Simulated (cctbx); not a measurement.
# Bonding in the diffraction of SnSb

SnSb (space group F4̄3m, No. 216), a = 6.865 Å. Static structure factors of the conventional cell, from a density by PBE in GPAW (a 450 eV cutoff and 6 × 6 × 6 k-points), are set against those of free spherical atoms at the same places. The cell and the atoms were relaxed with PBE first.

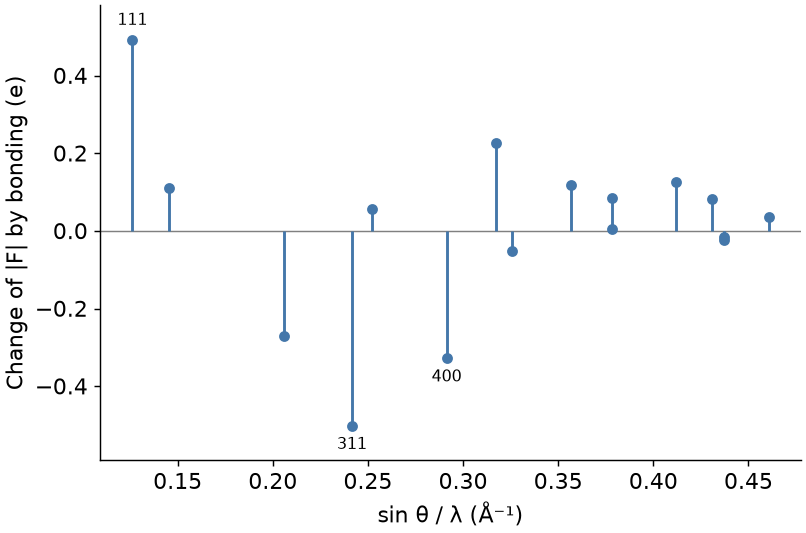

Among the reflections shown the largest change is on 311: |F| goes from 216.32 to 215.81 e, a change of −0.2 %.

| reflection | d (Å) | free atoms (e) | crystal (e) | change (e) |
| --- | --- | --- | --- | --- |
| 111 | 3.963 | 255.71 | 256.20 | 0.493 |
| 200 | 3.432 | 3.05 | 3.16 | 0.110 |
| 220 | 2.427 | 322.23 | 321.96 | −0.272 |
| 311 | 2.070 | 216.32 | 215.81 | −0.502 |
| 222 | 1.982 | 2.61 | 2.67 | 0.057 |
| 400 | 1.716 | 284.45 | 284.12 | −0.328 |
| 331 | 1.575 | 193.62 | 193.84 | 0.227 |
| 420 | 1.535 | 2.80 | 2.75 | −0.053 |

The run says nothing on whether this crystal structure is the stable one.

Values given without a source come from calculations.

Wall times in the study that this comes from, which may hold more runs than are used here (SnSb), on shared hosts:

| program | run | level | atoms | k-mesh | cutoff | hardware | wall time |
| --- | --- | --- | --- | --- | --- | --- | --- |
| GPAW | SCF and density | PBE | 2 | 6×6×6 | 450 eV | 4 MPI ranks of Arm Neoverse V1 | 6.2 s |
| cctbx | structure factors | – | – | – | – | 1 thread of Arm Neoverse V1 | 0.28 s |

Each time is that of one step. Some steps read the files of earlier runs, which need not all be listed here.
